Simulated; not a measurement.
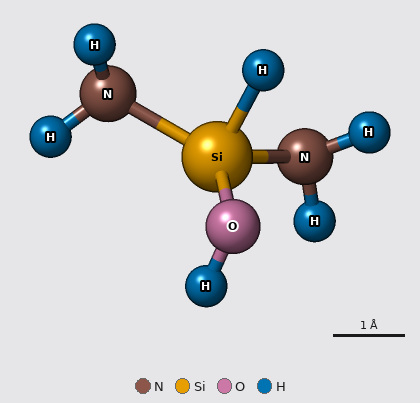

**Figure 1.** The input geometry (ball-and-stick view, seen at a tilt). Bond lengths as drawn: H–N 1.02 to 1.03 Å, H–O 0.97 Å, H–Si 1.55 Å, N–Si 1.81 Å and O–Si 1.76 Å.

## Single-point calculation of SiN2H6O (charge −1)

- system: SiN2H6O, charge −1, multiplicity 2
- method: MP2/def2-SVP, UHF

The geometry was optimised with r2SCAN/def2-SVP.

The input:
```yaml
basis:
  gaussian: {orbitals: def2-SVP}
crystal:
  periodic: [false, false, false]
  atoms:
    - symbol: "N"
      position_ang: [-0.862103, 1.512262, 0.142944]
    - symbol: Si
      position_ang: [0.091137, -0.009768, -0.073349]
    - symbol: "N"
      position_ang: [-0.425281, -1.490851, 0.827632]
    - symbol: O
      position_ang: [1.392718, -0.091878, -1.262407]
    - symbol: H
      position_ang: [-1.369074, 1.798270, -0.695203]
    - symbol: H
      position_ang: [-0.282874, 2.305403, 0.449274]
    - symbol: H
      position_ang: [1.092126, 0.391229, 1.046921]
    - symbol: H
      position_ang: [-0.782863, -2.231417, 0.223483]
    - symbol: H
      position_ang: [0.327291, -1.888674, 1.405368]
    - symbol: H
      position_ang: [0.902223, -0.345675, -2.061763]
total_charge: -1
magnetization: {spin_polarized: true, initial_magnetization: 1}
correlation: {method: mp2, frozen_orbitals: {H: 0, "N": 1, O: 1, Si: 5}}
```

Launch command:
```bash
dft run run.yaml --threads 1 --pin off --max-ram 3480MiB --events-out events.jsonl --progress --plain --runs-dir runs
```

What the program printed:
```
Functional definition: HF
  name "HF"
  exchange = exact_x
  correlation = 0
892 factors; integrals over basis functions are off by at most 1.1e-3 eV
mean field evaluation 1: about -12947.9817 eV, gradient 2.3e1 eV
mean field evaluation 2: about -12947.9836 eV, gradient 2.3e1 eV
mean field evaluation 4: about -12950.9520 eV, gradient 2.9e0 eV
mean field evaluation 8: about -12951.0764 eV, gradient 2.3e-1 eV
mean field -12951.07776720 eV, -475.9433293890 hartree, gradient 2.5e-6 eV, S^2 0.755118; 0 other end points of the search recorded, 0 dependent functions left out
8 core orbitals not correlated: weight in the atoms' cores, before any rotation towards them, 1.000 or more for the frozen orbitals, at most 0.000 for the correlated occupied ones
reference -12951.07776720 eV, -475.9433293890 hartree; 14, 13 occupied and 68, 69 virtual orbitals, 892 factors
second order -17.62277739 eV of doubles, -0.00000000 eV of singles
Total energy: -12968.70054460 eV, -476.5909545130 hartree
```

Results in brief:

| quantity | value |
| --- | --- |
| outcome | converged |
| total energy | −476.590955 hartree |
| SCF energy | −475.943329 hartree |
| MP2 energy | −476.590955 hartree |
| correlation energy | −0.647625 hartree |
| basis functions | 90 |
| ⟨S²⟩ | 0.755 |
| SCF solution under orbital rotations | stable |
| hardware | 1 thread of Arm Neoverse V2, 112 GiB of memory available, shared host |
| wall time | 1.7 s |
| peak memory | 0.17 GiB |
